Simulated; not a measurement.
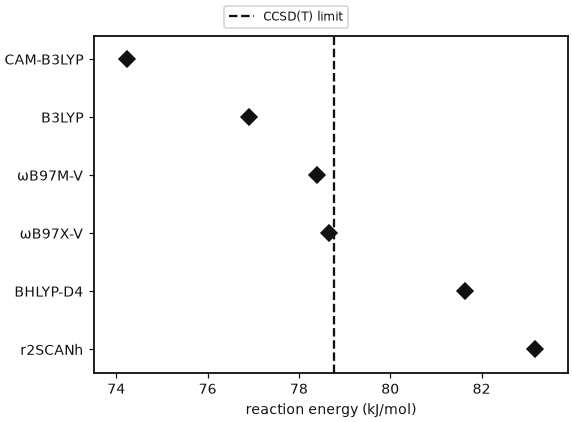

Electronic reaction energy of MgNH₃S ([NH2][Mg][SH]) + NH₃ (N) → MgN₂H₄ ([NH2][Mg][NH2]) + H₂S (S) (SMILES in brackets) at several levels (functionals in def2-TZVPP unless a basis is named), isolated molecules at PBE0-D4 triple-zeta geometries, minima by their frequencies, no zero-point or thermal terms. The line is frozen-core CCSD(T) at the basis limit (MP2 extrapolated from triple and quadruple zeta, plus CCSD(T) less MP2 in a smaller set). No dispersion term is added to CAM-B3LYP, B3LYP and r2SCANh.

### What do zero-point energy and temperature add?

Zero-point change −10.4 kJ/mol; at 298.15 K and 1 bar the CCSD(T) limit plus thermal terms gives an enthalpy of reaction of 68.7 and a free energy of 70.9 kJ/mol (harmonic PBE0-D4 modes, ideal gas).

### Give the values.

| level | kJ/mol | less CCSD(T) limit |
| --- | --- | --- |
| CAM-B3LYP | 74.2 | −4.5 |
| B3LYP | 76.9 | −1.8 |
| ωB97M-V | 78.4 | −0.4 |
| ωB97X-V | 78.7 | −0.1 |
| BHLYP-D4 | 81.6 | 2.9 |
| r2SCANh | 83.2 | 4.4 |
| CCSD(T) limit | 78.8 | 0.0 |

Caveats: outer-core shells are correlated without core-valence functions, which makes the correlated values less sure.
